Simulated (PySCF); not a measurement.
# C6H8FPS (triplet): open-shell or spin-flip excitations

Aim: compute the open-shell or spin-flip excitations of C6H8FPS (triplet) (`CCc1sc(C)pc1F`).

Programs: PySCF 2.14.0, with routines of our own; each step states its level. All values are computed. Atoms count from 0.

### Step 1. The system as given

17 atoms, charge 0, multiplicity 3; geometry from: GFN2-xTB.

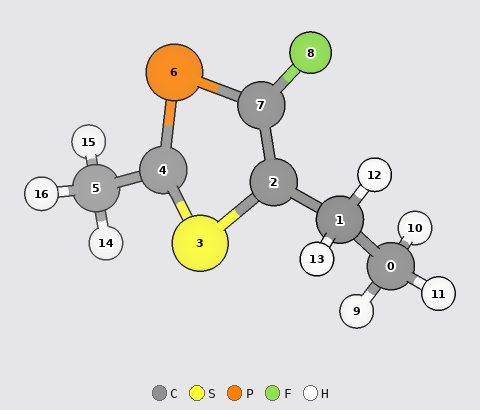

The starting geometry (carbon grey, sulfur yellow, phosphorus orange, fluorine green, hydrogen white).

### Step 2. Open-shell or spin-flip excitations: unrestricted TDA CAM-B3LYP/def2-SVP

The job: settings as JSON, then the geometry in Å.

```
{"job": {"kind": "uabs", "xc": "CAM-B3LYP", "basis": "def2-SVP", "nstates": 10, "tda": true}, "charge": 0, "multiplicity": 3}
C     -2.440589     0.584776    -0.590480
C     -2.046230    -0.286108     0.605329
C     -0.576772    -0.499275     0.651007
S      0.481437     0.912478     0.970706
C      1.918202     0.118777     0.392431
C      3.203244     0.858513     0.431310
P      1.861877    -1.709850     0.679624
C      0.089717    -1.659206     0.478839
F     -0.586933    -2.810508     0.285862
H     -1.951838     1.554571    -0.530248
H     -2.147104     0.104763    -1.521160
H     -3.516836     0.735768    -0.599458
H     -2.544633    -1.255715     0.542925
H     -2.362086     0.210702     1.527523
H      3.067100     1.864060     0.034048
H      3.945173     0.329839    -0.166019
H      3.599272     0.958443     1.447313
```

Level: unrestricted TDA CAM-B3LYP/def2-SVP, vertical, gas phase, core orbitals frozen in the response.

Launch:

```
OMP_NUM_THREADS=1 python excited_run.py task.json out
```

The driver reads the jobs from task.json and runs them one after another.

Output:

```text
coarse grid: 15816 points
cycle   1  E = -1071.8885961871  dE =  1.423e+00  |g| = 3.783e-01  |ddm| = 3.293e+00
cycle   2  E = -1071.8803183058  dE =  8.278e-03  |g| = 4.644e-01  |ddm| = 8.370e-01
cycle   3  E = -1071.9611408241  dE = -8.082e-02  |g| = 4.685e-02  |ddm| = 4.721e-01
cycle   4  E = -1071.9634560342  dE = -2.315e-03  |g| = 2.769e-02  |ddm| = 1.041e-01
cycle   5  E = -1071.9642840379  dE = -8.280e-04  |g| = 1.227e-02  |ddm| = 6.196e-02
cycle   6  E = -1071.9646374177  dE = -3.534e-04  |g| = 6.868e-03  |ddm| = 4.133e-02
cycle   7  E = -1071.9647708271  dE = -1.334e-04  |g| = 3.324e-03  |ddm| = 3.015e-02
cycle   8  E = -1071.9648107398  dE = -3.991e-05  |g| = 1.156e-03  |ddm| = 1.847e-02
cycle   9  E = -1071.9648198090  dE = -9.069e-06  |g| = 7.047e-04  |ddm| = 8.102e-03
final grid: 145504 points
cycle  10  E = -1072.1007696765  dE = -3.668e-05  |g| = 3.078e-03  |ddm| = 1.517e-02
cycle  11  E = -1072.1007708890  dE = -1.213e-06  |g| = 3.462e-03  |ddm| = 6.332e-03
cycle  12  E = -1072.1007759094  dE = -5.020e-06  |g| = 4.957e-04  |ddm| = 3.427e-03
cycle  13  E = -1072.1007765342  dE = -6.248e-07  |g| = 3.755e-04  |ddm| = 1.301e-03
cycle  14  E = -1072.1007772070  dE = -6.728e-07  |g| = 2.066e-04  |ddm| = 1.841e-03
cycle  15  E = -1072.1007776435  dE = -4.365e-07  |g| = 1.422e-04  |ddm| = 2.252e-03
cycle  16  E = -1072.1007777193  dE = -7.583e-08  |g| = 4.700e-05  |ddm| = 1.020e-03
cycle  17  E = -1072.1007777281  dE = -8.786e-09  |g| = 2.739e-05  |ddm| = 2.886e-04
cycle  18  E = -1072.1007777314  dE = -3.275e-09  |g| = 1.279e-05  |ddm| = 1.938e-04
cycle  19  E = -1072.1007777320  dE = -5.457e-10  |g| = 7.873e-06  |ddm| = 7.513e-05
converged SCF energy = -1072.1007777320

Static polarisability (au): isotropic 97.639, principal 65.414 98.619 128.885

<S^2> of the reference = 2.0355 (exact 2.0000)

Excitations
state   eV       nm        f      <S^2>   main configurations
  1   1.6945    731.7   0.00292   2.045   Hb->Lb 0.96
  2   2.6230    472.7   0.00459   2.048   H-1b->Lb 0.96
  3   3.0202    410.5   0.00113   2.121   Ha->La 0.91
  4   3.3304    372.3   0.00564   2.225   Ha->L+1a 0.82
  5   4.0149    308.8   0.01387   2.070   H-2b->Lb 0.42, H-3b->Lb 0.40
  6   4.4853    276.4   0.05703   2.172   H-3b->Lb 0.43, Hb->L+1b 0.16, H-2b->Lb 0.12
  7   4.7304    262.1   0.01181   2.373   Hb->L+1b 0.47, H-2b->Lb 0.28
  8   4.9460    250.7   0.04662   2.190   Hb->L+1b 0.23, Ha->L+2a 0.14, Ha->L+3a 0.14, Ha->L+4a 0.13
  9   5.1810    239.3   0.00393   3.466   Hb->L+3b 0.38, H-2a->L+1a 0.29
 10   5.3215    233.0   0.00210   2.133   H-4b->Lb 0.64, H-5b->Lb 0.09
```

Wall time 78 s (1 thread of Arm Neoverse V2, shared host); peak memory 0.76 GiB.

In short:

```csv
quantity,value
⟨S²⟩,2.035
```

Löwdin spin populations:

C0 0.02; C1 0.00; C2 0.30; S3 0.15; C4 0.77; C5 -0.01; P6 0.84; C7 -0.13; F8 -0.02; H9 0.00; H10 0.00; H11 0.00; H12 0.00; H13 0.01; H14 0.01; H15 0.01; H16 0.05

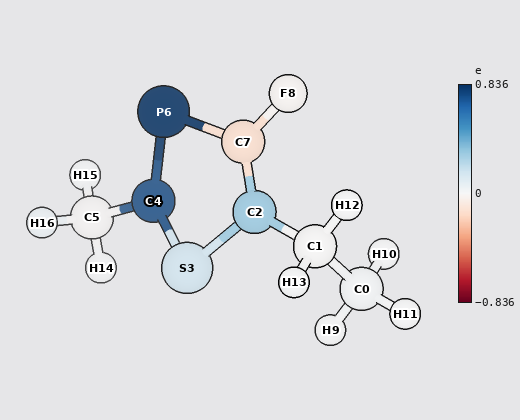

Löwdin spin populations, as colours on the atoms.

### Step 3. Open-shell or spin-flip excitations: collinear spin-flip TDA BHandHLYP/def2-SVP

The job, as its differences from that of step 2:

```diff
@@ -1,2 +1,2 @@
-{"job": {"kind": "uabs", "xc": "CAM-B3LYP", "basis": "def2-SVP", "nstates": 10, "tda": true}, "charge": 0, "multiplicity": 3}
+{"job": {"kind": "uabs", "xc": "BHandHLYP", "basis": "def2-SVP", "nstates": 8, "spin_flip": true}, "charge": 0, "multiplicity": 3}
 C     -2.440589     0.584776    -0.590480
```

Level: collinear spin-flip TDA BHandHLYP/def2-SVP, vertical, gas phase, core orbitals frozen in the response.

Output:

```text
coarse grid: 15816 points
cycle   1  E = -1071.8915064917  dE =  1.462e+00  |g| = 3.737e-01  |ddm| = 3.283e+00
cycle   2  E = -1071.9066532345  dE = -1.515e-02  |g| = 3.968e-01  |ddm| = 7.691e-01
cycle   3  E = -1071.9684819918  dE = -6.183e-02  |g| = 5.345e-02  |ddm| = 4.457e-01
cycle   4  E = -1071.9713266473  dE = -2.845e-03  |g| = 2.968e-02  |ddm| = 1.254e-01
cycle   5  E = -1071.9721255417  dE = -7.989e-04  |g| = 1.223e-02  |ddm| = 6.217e-02
cycle   6  E = -1071.9724301190  dE = -3.046e-04  |g| = 6.436e-03  |ddm| = 4.020e-02
cycle   7  E = -1071.9725240633  dE = -9.394e-05  |g| = 3.142e-03  |ddm| = 2.697e-02
cycle   8  E = -1071.9725446070  dE = -2.054e-05  |g| = 1.144e-03  |ddm| = 1.290e-02
cycle   9  E = -1071.9725492278  dE = -4.621e-06  |g| = 7.148e-04  |ddm| = 5.722e-03
final grid: 145504 points
cycle  10  E = -1072.0592203407  dE = -2.030e-05  |g| = 1.997e-03  |ddm| = 1.283e-02
cycle  11  E = -1072.0592209796  dE = -6.389e-07  |g| = 1.954e-03  |ddm| = 4.248e-03
cycle  12  E = -1072.0592227095  dE = -1.730e-06  |g| = 2.863e-04  |ddm| = 2.131e-03
cycle  13  E = -1072.0592228269  dE = -1.174e-07  |g| = 1.959e-04  |ddm| = 6.723e-04
cycle  14  E = -1072.0592229095  dE = -8.264e-08  |g| = 9.956e-05  |ddm| = 5.914e-04
cycle  15  E = -1072.0592229579  dE = -4.839e-08  |g| = 6.879e-05  |ddm| = 6.380e-04
cycle  16  E = -1072.0592229719  dE = -1.399e-08  |g| = 2.964e-05  |ddm| = 3.416e-04
cycle  17  E = -1072.0592229752  dE = -3.273e-09  |g| = 1.688e-05  |ddm| = 1.540e-04
cycle  18  E = -1072.0592229766  dE = -1.348e-09  |g| = 6.333e-06  |ddm| = 1.141e-04
cycle  19  E = -1072.0592229768  dE = -2.105e-10  |g| = 3.480e-06  |ddm| = 4.096e-05
converged SCF energy = -1072.0592229768

<S^2> of the reference = 2.0551 (exact 2.0000)

Spin-flip excitations, energies against the reference
state   eV       nm        f      <S^2>   main configurations
  1  -1.2283        -   0.00000   0.079   Ha->Lb 0.91
  2   0.7073    640.5   0.00027   2.112   Ha->L+1b 0.40, H-1a->Lb 0.34, H-2a->Lb 0.12
  3   1.9736    387.2   0.09656   0.920   H-1a->Lb 0.49, H-2a->Lb 0.26, Ha->L+1b 0.10
  4   2.5140    331.3   0.09890   0.568   H-2a->Lb 0.48, Ha->L+1b 0.26, H-3a->Lb 0.11
  5   3.1015    286.4   0.08193   0.941   H-3a->Lb 0.63, Ha->L+1b 0.15, Ha->L+2b 0.12
  6   3.5293    260.6   0.14820   0.987   Ha->L+2b 0.73, H-3a->Lb 0.12
  7   3.8527    244.0   0.20639   1.152   Ha->L+3b 0.62
  8   4.4253    219.3   0.04209   1.044   H-4a->Lb 0.59, H-1a->L+1b 0.11, Ha->L+3b 0.08
```

Run time: 30 s. Hardware: 1 thread of Arm Neoverse V2, shared host; peak memory 0.67 GiB.

The ⟨S²⟩ below is that of the reference state, of multiplicity 3.

In short:

| quantity | value |
| --- | --- |
| low spin less high spin | -1.936 eV |
| ⟨S²⟩ | 2.055 |

### Step 4. Open-shell or spin-flip excitations: unrestricted TDDFT CAM-B3LYP/6-31G*

The job, as its differences from that of step 3:

```diff
@@ -1,2 +1,2 @@
-{"job": {"kind": "uabs", "xc": "BHandHLYP", "basis": "def2-SVP", "nstates": 8, "spin_flip": true}, "charge": 0, "multiplicity": 3}
+{"job": {"kind": "uabs", "xc": "CAM-B3LYP", "basis": "6-31G*", "nstates": 10, "tda": false, "scf": {"conv": 1e-06, "level_shift": 0.3, "fallback": true}}, "charge": 0, "multiplicity": 3}
 C     -2.440589     0.584776    -0.590480
```

Method: unrestricted TDDFT CAM-B3LYP/6-31G*, vertical, gas phase, core orbitals frozen in the response.

Output:

```text
final grid: 145504 points
cycle   1  E = -1072.3405595320  dE =  1.610e+00  |g| = 5.501e-01  |ddm| = 2.891e+00
cycle   2  E = -1072.4436565596  dE = -1.031e-01  |g| = 4.317e-01  |ddm| = 8.455e-01
cycle   3  E = -1072.5126704600  dE = -6.901e-02  |g| = 1.119e-01  |ddm| = 2.713e-01
cycle   4  E = -1072.5214601156  dE = -8.790e-03  |g| = 4.410e-02  |ddm| = 1.664e-01
cycle   5  E = -1072.5241571730  dE = -2.697e-03  |g| = 2.293e-02  |ddm| = 8.005e-02
cycle   6  E = -1072.5259294414  dE = -1.772e-03  |g| = 1.808e-02  |ddm| = 6.369e-02
cycle   7  E = -1072.5273666278  dE = -1.437e-03  |g| = 1.436e-02  |ddm| = 5.972e-02
cycle   8  E = -1072.5285340884  dE = -1.167e-03  |g| = 1.121e-02  |ddm| = 6.112e-02
cycle   9  E = -1072.5292332718  dE = -6.992e-04  |g| = 9.020e-03  |ddm| = 4.433e-02
cycle  10  E = -1072.5297156410  dE = -4.824e-04  |g| = 7.474e-03  |ddm| = 3.903e-02
cycle  11  E = -1072.5300286036  dE = -3.130e-04  |g| = 5.835e-03  |ddm| = 3.096e-02
cycle  12  E = -1072.5302429325  dE = -2.143e-04  |g| = 5.213e-03  |ddm| = 2.876e-02
cycle  13  E = -1072.5303630828  dE = -1.202e-04  |g| = 3.724e-03  |ddm| = 2.000e-02
cycle  14  E = -1072.5304347899  dE = -7.171e-05  |g| = 3.058e-03  |ddm| = 1.663e-02
cycle  15  E = -1072.5304744660  dE = -3.968e-05  |g| = 2.568e-03  |ddm| = 1.343e-02
cycle  16  E = -1072.5304945386  dE = -2.007e-05  |g| = 1.901e-03  |ddm| = 9.401e-03
cycle  17  E = -1072.5305041205  dE = -9.582e-06  |g| = 1.280e-03  |ddm| = 6.675e-03
cycle  18  E = -1072.5305081142  dE = -3.994e-06  |g| = 8.222e-04  |ddm| = 3.986e-03
cycle  19  E = -1072.5305099985  dE = -1.884e-06  |g| = 6.045e-04  |ddm| = 2.744e-03
cycle  20  E = -1072.5305109323  dE = -9.338e-07  |g| = 4.256e-04  |ddm| = 1.627e-03
level shift removed, Fock matrix diagonalised once more
converged SCF energy = -1072.5305109323

Static polarisability (au): isotropic 97.635, principal 64.273 99.367 129.266

<S^2> of the reference = 2.0357 (exact 2.0000)

Excitations
state   eV       nm        f      <S^2>   main configurations
  1   1.5953    777.2   0.00351   2.047   Hb->Lb 0.96
  2   2.5729    481.9   0.00405   2.050   H-1b->Lb 0.96
  3   2.8220    439.3   0.00117   2.129   Ha->La 0.96
  4   3.3049    375.2   0.00407   2.303   Ha->L+1a 0.81
  5   3.8983    318.0   0.01195   2.090   H-2b->Lb 0.45, H-3b->Lb 0.32
  6   4.3226    286.8   0.02522   2.227   H-3b->Lb 0.45, Ha->L+2a 0.18, Hb->L+1b 0.15
  7   4.6126    268.8   0.04407   2.452   H-2b->Lb 0.35, Ha->L+2a 0.16, Hb->L+1b 0.14, H-3b->Lb 0.12
  8   4.7344    261.9   0.02999   2.129   Hb->L+1b 0.57, Ha->L+2a 0.25
  9   5.0019    247.9   0.00368   3.310   Hb->L+3b 0.32, H-2a->L+1a 0.26, Hb->L+2b 0.10, Ha->L+3a 0.08
 10   5.2343    236.9   0.00472   2.241   Ha->L+3a 0.34, H-4b->Lb 0.30
```

Run time: 89 s. Hardware: 1 thread of Arm Neoverse V2, shared host; peak memory 0.73 GiB.

Key values:

| quantity | value |
| --- | --- |
| ⟨S²⟩ | 2.036 |

### Step 5. Open-shell or spin-flip excitations: unrestricted TDA SCAN/def2-SVP in acetonitrile

The job, as its differences from that of step 4:

```diff
@@ -1,2 +1,2 @@
-{"job": {"kind": "uabs", "xc": "CAM-B3LYP", "basis": "6-31G*", "nstates": 10, "tda": false, "scf": {"conv": 1e-06, "level_shift": 0.3, "fallback": true}}, "charge": 0, "multiplicity": 3}
+{"job": {"kind": "uabs", "xc": "SCAN", "basis": "def2-SVP", "nstates": 6, "tda": true, "solvent": "acetonitrile"}, "charge": 0, "multiplicity": 3}
 C     -2.440589     0.584776    -0.590480
```

Level: unrestricted TDA SCAN/def2-SVP, vertical, IEF-PCM acetonitrile (non-equilibrium linear response), core orbitals frozen in the response.

Output:

```text
coarse grid: 68888 points
cycle   1  E = -1072.1126471662  dE =  9.514e-01  |g| = 4.165e-01  |ddm| = 3.380e+00
cycle   2  E = -1071.9958011650  dE =  1.168e-01  |g| = 6.660e-01  |ddm| = 1.231e+00
cycle   3  E = -1072.1979397931  dE = -2.021e-01  |g| = 7.941e-02  |ddm| = 8.250e-01
cycle   4  E = -1072.2003078237  dE = -2.368e-03  |g| = 5.285e-02  |ddm| = 1.788e-01
cycle   5  E = -1072.2016904652  dE = -1.383e-03  |g| = 2.554e-02  |ddm| = 8.699e-02
cycle   6  E = -1072.2020393056  dE = -3.488e-04  |g| = 1.083e-02  |ddm| = 4.332e-02
cycle   7  E = -1072.2021298309  dE = -9.053e-05  |g| = 3.644e-03  |ddm| = 2.179e-02
cycle   8  E = -1072.2021453803  dE = -1.555e-05  |g| = 1.441e-03  |ddm| = 1.174e-02
cycle   9  E = -1072.2021476914  dE = -2.311e-06  |g| = 6.070e-04  |ddm| = 4.735e-03
final grid: 145504 points
cycle  10  E = -1072.1841244851  dE = -1.585e-04  |g| = 3.329e-02  |ddm| = 8.484e-02
cycle  11  E = -1072.1831516183  dE =  9.729e-04  |g| = 5.798e-02  |ddm| = 1.049e-01
cycle  12  E = -1072.1846179797  dE = -1.466e-03  |g| = 6.473e-03  |ddm| = 6.941e-02
cycle  13  E = -1072.1846426928  dE = -2.471e-05  |g| = 2.667e-03  |ddm| = 1.168e-02
cycle  14  E = -1072.1846489610  dE = -6.268e-06  |g| = 1.905e-03  |ddm| = 6.689e-03
cycle  15  E = -1072.1846523511  dE = -3.390e-06  |g| = 8.111e-04  |ddm| = 4.652e-03
cycle  16  E = -1072.1846529216  dE = -5.705e-07  |g| = 2.366e-04  |ddm| = 1.723e-03
cycle  17  E = -1072.1846529856  dE = -6.395e-08  |g| = 1.773e-04  |ddm| = 8.214e-04
cycle  18  E = -1072.1846530082  dE = -2.267e-08  |g| = 5.828e-05  |ddm| = 3.857e-04
cycle  19  E = -1072.1846530108  dE = -2.568e-09  |g| = 3.004e-05  |ddm| = 1.569e-04
cycle  20  E = -1072.1846530114  dE = -6.130e-10  |g| = 1.865e-05  |ddm| = 7.946e-05
converged SCF energy = -1072.1846530114

Static polarisability (au): isotropic 140.788, principal 90.748 141.589 190.027

<S^2> of the reference = 2.0491 (exact 2.0000)

Excitations
state   eV       nm        f      <S^2>   main configurations
  1   1.5875    781.0   0.00465   2.034   Hb->Lb 0.98
  2   2.7131    457.0   0.00455   2.061   H-1b->Lb 0.97
  3   2.8093    441.3   0.00154   2.110   Ha->La 0.97
  4   2.9742    416.9   0.00762   2.123   Ha->L+1a 0.94
  5   3.6835    336.6   0.01874   2.056   H-2b->Lb 0.74, H-3b->Lb 0.22
  6   4.0021    309.8   0.06696   2.074   H-3b->Lb 0.72, H-2b->Lb 0.18
```

Run time: 91 s. Hardware: 1 thread of Arm Neoverse V2, shared host; peak memory 0.89 GiB.

Key values:

```
quantity  value
    ⟨S²⟩  2.049
```

### Step 6. Open-shell or spin-flip excitations: unrestricted TDDFT HSE06/def2-SVP

The job, as its differences from that of step 5:

```diff
@@ -1,2 +1,2 @@
-{"job": {"kind": "uabs", "xc": "SCAN", "basis": "def2-SVP", "nstates": 6, "tda": true, "solvent": "acetonitrile"}, "charge": 0, "multiplicity": 3}
+{"job": {"kind": "uabs", "xc": "HSE06", "basis": "def2-SVP", "nstates": 4, "tda": false}, "charge": 0, "multiplicity": 3}
 C     -2.440589     0.584776    -0.590480
```

Method: unrestricted TDDFT HSE06/def2-SVP, vertical, gas phase, core orbitals frozen in the response.

Output:

```text
coarse grid: 15816 points
cycle   1  E = -1071.4855116872  dE =  1.154e+00  |g| = 3.593e-01  |ddm| = 3.354e+00
cycle   2  E = -1071.4489650862  dE =  3.655e-02  |g| = 4.918e-01  |ddm| = 8.836e-01
cycle   3  E = -1071.5471433814  dE = -9.818e-02  |g| = 5.938e-02  |ddm| = 5.600e-01
cycle   4  E = -1071.5486518608  dE = -1.508e-03  |g| = 3.218e-02  |ddm| = 1.111e-01
cycle   5  E = -1071.5492621509  dE = -6.103e-04  |g| = 1.254e-02  |ddm| = 5.965e-02
cycle   6  E = -1071.5493791864  dE = -1.170e-04  |g| = 7.607e-03  |ddm| = 3.018e-02
cycle   7  E = -1071.5494270200  dE = -4.783e-05  |g| = 3.277e-03  |ddm| = 1.603e-02
cycle   8  E = -1071.5494381317  dE = -1.111e-05  |g| = 2.032e-03  |ddm| = 9.579e-03
cycle   9  E = -1071.5494452021  dE = -7.070e-06  |g| = 8.570e-04  |ddm| = 5.587e-03
final grid: 145504 points
cycle  10  E = -1071.6777538031  dE = -3.625e-05  |g| = 6.415e-03  |ddm| = 2.538e-02
cycle  11  E = -1071.6777329157  dE =  2.089e-05  |g| = 9.763e-03  |ddm| = 1.552e-02
cycle  12  E = -1071.6777691118  dE = -3.620e-05  |g| = 9.067e-04  |ddm| = 1.037e-02
cycle  13  E = -1071.6777695033  dE = -3.915e-07  |g| = 2.446e-04  |ddm| = 1.443e-03
cycle  14  E = -1071.6777695489  dE = -4.562e-08  |g| = 1.486e-04  |ddm| = 4.952e-04
cycle  15  E = -1071.6777695644  dE = -1.553e-08  |g| = 4.920e-05  |ddm| = 2.805e-04
cycle  16  E = -1071.6777695779  dE = -1.343e-08  |g| = 2.915e-05  |ddm| = 1.752e-04
cycle  17  E = -1071.6777695794  dE = -1.506e-09  |g| = 1.663e-05  |ddm| = 1.118e-04
cycle  18  E = -1071.6777695799  dE = -5.216e-10  |g| = 5.613e-06  |ddm| = 6.757e-05
converged SCF energy = -1071.6777695799

Static polarisability (au): isotropic 100.156, principal 66.181 100.531 133.756

<S^2> of the reference = 2.0305 (exact 2.0000)

Excitations
state   eV       nm        f      <S^2>   main configurations
  1   1.4518    854.0   0.00204   2.035   Hb->Lb 0.98
  2   2.5018    495.6   0.00339   2.040   H-1b->Lb 0.98
  3   2.7429    452.0   0.00094   2.105   Ha->La 0.96
  4   2.9818    415.8   0.00386   2.206   Ha->L+1a 0.89
```

Wall time 82 s (1 thread of Arm Neoverse V2, shared host); peak memory 0.77 GiB.

Key values:

```csv
quantity,value
⟨S²⟩,2.030
```

### Step 7. Outcome

```
                                                                                                     quantity                        value
          lowest and brightest state of nearly pure spin, of 10 (step 2, unrestricted TDA CAM-B3LYP/def2-SVP)  1.69 eV; 4.49 eV, f = 0.057
                                 low spin less high spin (step 3, collinear spin-flip TDA BHandHLYP/def2-SVP)                    -1.936 eV
          lowest and brightest state of nearly pure spin, of 10 (step 4, unrestricted TDDFT CAM-B3LYP/6-31G*)  1.60 eV; 4.73 eV, f = 0.030
lowest and brightest state of nearly pure spin, of 6 (step 5, unrestricted TDA SCAN/def2-SVP in acetonitrile)  1.59 eV; 4.00 eV, f = 0.067
             lowest and brightest state of nearly pure spin, of 4 (step 6, unrestricted TDDFT HSE06/def2-SVP)  1.45 eV; 2.50 eV, f = 0.003
```

What this shows: States whose ⟨S²⟩ lies well above the reference's are mixtures of spin states, an artefact of the unrestricted response, and are left out of the summary. The lowest state of nearly pure spin runs from 1.45 to 1.69 eV over the runs.
